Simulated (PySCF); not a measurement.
# C₆H₈O₂: a tour of settings, part 2 of 2

PySCF 2.14.0. Atoms count from 0. The steps go on from the part before.

## (6) Spin-spin couplings: PBE/STO-3G

What the job is given:

```
{"job": {"kind": "j", "xc": "PBE", "basis": "STO-3G"}, "charge": 0, "multiplicity": 1}
C      3.801102    -0.763378    -0.460310
C      2.715205    -0.542657    -0.001336
C      1.447692    -0.255695     0.633897
O      1.331832     0.004153     1.804280
O      0.452712    -0.325491    -0.248055
C     -0.872262    -0.051978     0.237179
C     -1.843744    -0.761476    -0.693992
C     -1.105134     1.455118     0.269870
H      4.744845    -0.960784    -0.877988
H     -0.948527    -0.455185     1.256229
H     -1.644053    -1.829709    -0.710014
H     -1.736826    -0.372343    -1.703247
H     -2.862347    -0.596960    -0.354470
H     -0.399088     1.928857     0.948062
H     -0.974820     1.873511    -0.725916
H     -2.114182     1.662963     0.614401
```

With the program's defaults for keys left out, this is: PBE/STO-3G indirect spin-spin coupling, non-relativistic, gas phase.

What it wrote:

```text
coarse grid: 13648 points
cycle   1  E = -378.2963390900  dE =  1.326e+00  |g| = 7.824e-01  |ddm| = 5.440e+00
cycle   2  E = -377.0122195576  dE =  1.284e+00  |g| = 2.256e+00  |ddm| = 3.417e+00
cycle   3  E = -378.2238225740  dE = -1.212e+00  |g| = 9.831e-01  |ddm| = 3.151e+00
cycle   4  E = -378.4791343645  dE = -2.553e-01  |g| = 2.029e-01  |ddm| = 1.311e+00
cycle   5  E = -378.4896284450  dE = -1.049e-02  |g| = 7.318e-02  |ddm| = 3.129e-01
cycle   6  E = -378.4907945751  dE = -1.166e-03  |g| = 5.582e-02  |ddm| = 1.273e-01
cycle   7  E = -378.4916049718  dE = -8.104e-04  |g| = 7.923e-03  |ddm| = 5.651e-02
cycle   8  E = -378.4916217877  dE = -1.682e-05  |g| = 2.924e-03  |ddm| = 1.012e-02
cycle   9  E = -378.4916240785  dE = -2.291e-06  |g| = 5.807e-04  |ddm| = 3.223e-03
final grid: 132640 points
cycle  10  E = -378.4364046647  dE =  2.825e-05  |g| = 1.484e-02  |ddm| = 3.397e-02
cycle  11  E = -378.4361354351  dE =  2.692e-04  |g| = 3.360e-02  |ddm| = 5.769e-02
cycle  12  E = -378.4364271997  dE = -2.918e-04  |g| = 1.222e-02  |ddm| = 4.952e-02
cycle  13  E = -378.4364707658  dE = -4.357e-05  |g| = 1.061e-03  |ddm| = 1.566e-02
cycle  14  E = -378.4364711165  dE = -3.507e-07  |g| = 1.537e-04  |ddm| = 1.532e-03
cycle  15  E = -378.4364711181  dE = -1.521e-09  |g| = 1.437e-04  |ddm| = 2.851e-04
cycle  16  E = -378.4364711238  dE = -5.730e-09  |g| = 1.227e-05  |ddm| = 1.478e-04
cycle  17  E = -378.4364711238  dE = -4.445e-11  |g| = 3.887e-06  |ddm| = 1.770e-05
converged SCF energy = -378.4364711238

Indirect spin-spin couplings (Hz)
  i      j    bonds     total        FC       PSO       DSO        SD
  0 C    1 C    1    114.210   108.690     5.352     0.168         -
  0 C    2 C    2      6.527     6.362     0.248    -0.084         -
  0 C    3 O    3     -1.091    -0.186    -0.953     0.048         -
  0 C    4 O    3     -2.485    -2.378    -0.139     0.032         -
  0 C    5 C    4      0.384     0.456     0.000    -0.073         -
  0 C    8 H    1    187.663   188.156    -1.239     0.746         -
  0 C    9 H    5     -0.291    -0.028     0.017    -0.280         -
  0 C   13 H    6     -0.153     0.007    -0.011    -0.149         -
  1 C    2 C    1     70.218    71.217    -1.382     0.383         -
  1 C    3 O    2     -0.208    -0.093    -0.125     0.010         -
  1 C    4 O    2    -15.329   -15.190    -0.106    -0.033         -
  1 C    5 C    3      2.676     2.720     0.025    -0.069         -
  1 C    7 C    4     -0.231    -0.215     0.022    -0.037         -
  1 C    8 H    2     18.209    16.134     3.207    -1.132         -
  1 C    9 H    4     -0.768    -0.622     0.103    -0.249         -
  1 C   12 H    5      0.681     0.842     0.082    -0.242         -
  1 C   15 H    5      0.390     0.565     0.088    -0.263         -
  2 C    3 O    1     30.357    24.778     5.792    -0.212         -
  2 C    4 O    1     26.617    22.954     3.897    -0.234         -
  2 C    5 C    2     -1.421    -1.300    -0.143     0.022         -
  2 C    6 C    3      1.577     1.630     0.014    -0.067         -
  2 C    7 C    3      0.147     0.157    -0.014     0.005         -
  2 C    8 H    3      2.446     2.743     0.065    -0.362         -
  2 C    9 H    3      1.422     1.538    -0.340     0.224         -
  2 C   10 H    4     -0.269    -0.157     0.016    -0.129         -
  2 C   11 H    4     -0.453    -0.237     0.055    -0.271         -
  2 C   12 H    4      0.330     0.609     0.048    -0.327         -
  2 C   14 H    4     -0.187    -0.091     0.004    -0.099         -
  2 C   15 H    4     -0.410    -0.118     0.010    -0.302         -
  3 O    5 C    3      0.055    -0.220     0.296    -0.020         -
  3 O    8 H    4      0.179     0.100    -0.099     0.178         -
  3 O    9 H    4      0.200     0.093     0.339    -0.233         -
  3 O   11 H    5      0.180    -0.025     0.038     0.167         -
  3 O   14 H    5      0.161     0.018     0.029     0.114         -
  4 O    5 C    1     18.975    18.207     0.963    -0.195         -
  4 O    6 C    2     -3.861    -3.802    -0.033    -0.026         -
  4 O    7 C    2     -0.476    -0.489     0.036    -0.023         -
  4 O    9 H    2     -1.527    -1.417    -0.056    -0.055         -
  4 O   10 H    3     -0.050     0.127    -0.090    -0.087         -
  4 O   11 H    3      0.153     0.375    -0.136    -0.087         -
  4 O   12 H    3     -3.954    -4.080    -0.083     0.209         -
  4 O   13 H    3     -0.183    -0.158     0.034    -0.059         -
  4 O   14 H    3      0.013     0.158    -0.062    -0.083         -
  4 O   15 H    3     -0.826    -1.015    -0.022     0.211         -
  5 C    6 C    1     26.642    27.240    -0.843     0.245         -
  5 C    7 C    1     24.803    25.387    -0.834     0.251         -
  5 C    8 H    5     -0.230     0.007     0.009    -0.245         -
  5 C    9 H    1    107.735   106.742    -0.396     1.389         -
  5 C   10 H    2     -4.087    -4.020    -0.049    -0.018         -
  5 C   11 H    2     -4.687    -4.632    -0.054    -0.001         -
  5 C   12 H    2     -1.678    -1.712     0.041    -0.006         -
  5 C   13 H    2     -3.831    -3.796    -0.065     0.030         -
  5 C   14 H    2     -4.490    -4.448    -0.051     0.010         -
  5 C   15 H    2     -1.847    -1.891     0.039     0.005         -
  6 C    7 C    2     -0.380    -0.318    -0.065     0.004         -
  6 C    9 H    2     -2.655    -2.505    -0.064    -0.085         -
  6 C   10 H    1    101.720   101.043    -0.111     0.788         -
  6 C   11 H    1    101.875   101.184    -0.117     0.808         -
  6 C   12 H    1    102.102   101.460    -0.136     0.779         -
  6 C   13 H    3      4.104     4.461     0.079    -0.436         -
  6 C   14 H    3      1.082     1.083    -0.017     0.016         -
  6 C   15 H    3      0.455     0.461    -0.018     0.012         -
  7 C    8 H    6     -0.207    -0.048     0.018    -0.177         -
  7 C    9 H    2     -2.529    -2.419    -0.063    -0.048         -
  7 C   10 H    3      4.283     4.645     0.083    -0.445         -
  7 C   11 H    3      1.112     1.105    -0.021     0.028         -
  7 C   12 H    3      0.451     0.456    -0.019     0.013         -
  7 C   13 H    1    102.255   101.537    -0.131     0.848         -
  7 C   14 H    1    102.435   101.735    -0.132     0.832         -
  7 C   15 H    1    101.290   100.639    -0.149     0.800         -
  8 H    9 H    6     -0.907    -0.041     0.097    -0.962         -
  8 H   10 H    7     -0.438     0.001     0.025    -0.464         -
  8 H   11 H    7     -0.431     0.007     0.028    -0.467         -
  8 H   12 H    7     -0.620     0.023     0.106    -0.749         -
  8 H   13 H    7     -0.559     0.003     0.043    -0.605         -
  8 H   14 H    7     -0.475     0.005     0.033    -0.514         -
  8 H   15 H    7     -0.689     0.007     0.114    -0.809         -
  9 H   10 H    3      2.093     2.212    -0.029    -0.090         -
  9 H   11 H    3      8.895    10.971     0.550    -2.626         -
  9 H   12 H    3      1.173     1.345    -0.001    -0.170         -
  9 H   13 H    3      2.371     2.319    -0.077     0.130         -
  9 H   14 H    3      8.631    10.677     0.551    -2.597         -
  9 H   15 H    3      1.051     1.194    -0.002    -0.141         -
 10 H   11 H    2    -11.896   -10.125     0.570    -2.341         -
 10 H   12 H    2    -12.558   -10.658     0.580    -2.480         -
 10 H   13 H    4      0.340     1.719     0.418    -1.797         -
 10 H   14 H    4     -1.596    -0.405     0.352    -1.544         -
 10 H   15 H    4     -1.437    -0.256     0.342    -1.523         -
 11 H   12 H    2    -12.453   -10.579     0.560    -2.435         -
 11 H   13 H    4     -1.568    -0.388     0.332    -1.512         -
 11 H   14 H    4      0.865    -0.204    -0.322     1.391         -
 11 H   15 H    4     -0.541    -0.116     0.085    -0.510         -
 12 H   13 H    4     -1.370    -0.232     0.324    -1.462         -
 12 H   14 H    4     -0.556    -0.099     0.098    -0.554         -
 12 H   15 H    4      0.820    -0.135    -0.304     1.258         -
 13 H   14 H    2    -11.480    -9.793     0.510    -2.196         -
 13 H   15 H    2    -12.609   -10.837     0.530    -2.301         -
 14 H   15 H    2    -12.391   -10.553     0.539    -2.377         -
```

It took 14 s on 1 thread of Arm Neoverse N1, shared host; peak memory 0.71 GiB.

The basis is not made for couplings: without tight functions at the nuclei these values are rough.

A choice of the couplings up to four bonds, sorted by the number of bonds, with means over like pairs; isotopes 13C, 1H, 17O:

```
   pair  bonds  J (Hz)  Fermi contact (Hz)  dihedral (°)
  C0–H8      1   187.7               188.2             –
  C0–C1      1   114.2               108.7             –
  C5–H9      1   107.7               106.7             –
 C6–H10      1   101.9               101.3             –
  C1–C2      1    70.2                71.2             –
  C2–O3      1    30.4                24.8             –
  C2–O4      1    26.6                23.0             –
  C5–C6      1    25.7                26.3             –
  O4–C5      1    19.0                18.2             –
  C1–H8      2    18.2                16.1             –
  C1–O4      2   -15.3               -15.2             –
H10–H11      2   -12.2               -10.4             –
  C0–C2      2     6.5                 6.4             –
 C5–H10      2    -3.4                -3.4             –
  C6–H9      2    -2.6                -2.5             –
  O4–C6      2    -2.2                -2.1             –
  O4–H9      2    -1.5                -1.4             –
  C2–C5      2    -1.4                -1.3             –
 H9–H10      3     4.0                 4.8             –
  C1–C5      3     2.7                 2.7          -179
  C0–O4      3    -2.5                -2.4             –
  C2–H8      3     2.4                 2.7             –
 C6–H13      3     1.9                 2.0             –
  C2–H9      3     1.4                 1.5           -36
  C0–O3      3    -1.1                -0.2             –
```

The spin-dipole term was not solved, so all couplings lack that part.

The response was solved for the nuclei of C, H alone, so couplings that need other nuclei can be missing.

Quadrupole couplings from the field gradients of the same density:

```
atom  isotope  eQq/h (MHz)     η
  O4      17O        -11.2  0.45
  O3      17O         10.1  0.30
```

## (7) Side by side: NMR shifts

Isotropic shieldings (ppm) of some atoms, chosen among heavy atoms and hydrogens apart, means over like atoms, with basis size and wall time:

```
                         run     C1     C5     C6     H9    H10      O3    O4  functions     time
B97-D/pcSseg-0 in chloroform  110.4  115.8  165.1  28.02  31.76  -109.6  81.1         88     17 s
              B97-D/pcSseg-1  106.1  109.4  158.0  26.55  30.52   -98.1  75.7        176  2.2 min
              X3LYP/6-311G**  107.1  114.0  162.2  26.93  30.92  -115.5  86.3        192     69 s
```

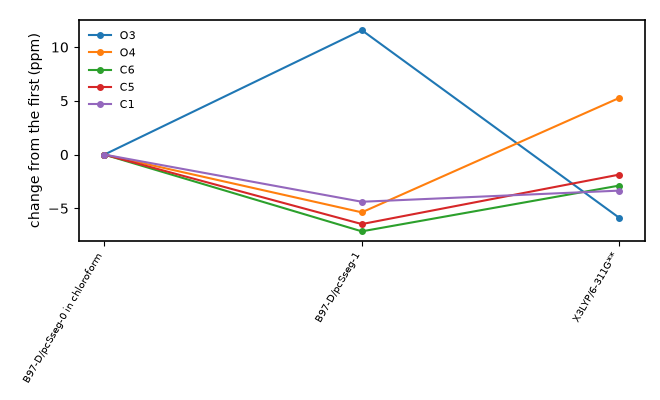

How five of the tabulated atoms move from run to run.

## (8) Summary of results

What follows sums up all 2 parts.

| quantity | value |
| --- | --- |
| lowest singlet (CAM-B3LYP/def2-SVPD) | 5.08 eV (244 nm), f = 0.000 |
| brightest single state of those computed | state 3, 6.26 eV, f = 0.078 |
| lowest triplet | 4.62 eV |
| shieldings of C, H (B97-D/pcSseg-0, chloroform, a mean where the table joins atoms) | C2 29.6, C0 109.0, C1 110.4, C5 115.8, C6 165.1, H9 28.0, H8 30.5, H10 31.8 ppm and more |
| largest coupling of the table (PBE/STO-3G) | ¹J(C,H) C0–H8, 187.7 Hz |
| range of the shielding of O3 | -115.5 to -98.1 ppm |
| property runs in this session | 5, of which 0 failed and 1 gave unsound results |

**Reading.** Single values in the summary come from the first run of each kind that ended normally (CAM-B3LYP/def2-SVPD; B97-D/pcSseg-0; PBE/STO-3G), which need not be the best level. A minimal basis gives no usable values, so read them as a test of settings alone. The first singlet state (HOMO→LUMO 0.95) lies at 5.08 eV and is dark; of the 3 states computed, the strongest absorption comes from state 3 at 6.26 eV (the last computed, so partners may be missing). The lowest triplet lies 0.45 eV below the lowest singlet. At B97-D/pcSseg-0: The largest span, 709 ppm, is at O3, where the paramagnetic term is -506 ppm. In the run at PBE/STO-3G, the largest coupling of the table is C0–H8, 187.7 Hz, of which the Fermi-contact term gives 188.2 Hz. Couplings across rotatable bonds belong to this one conformer; where others are populated, the observed values are averages. Across the 3 runs the shielding of O3 moves most, between -115.5 (X3LYP/6-311G**) and -98.1 ppm (B97-D/pcSseg-1). Couplings from bases without tight functions are rough.
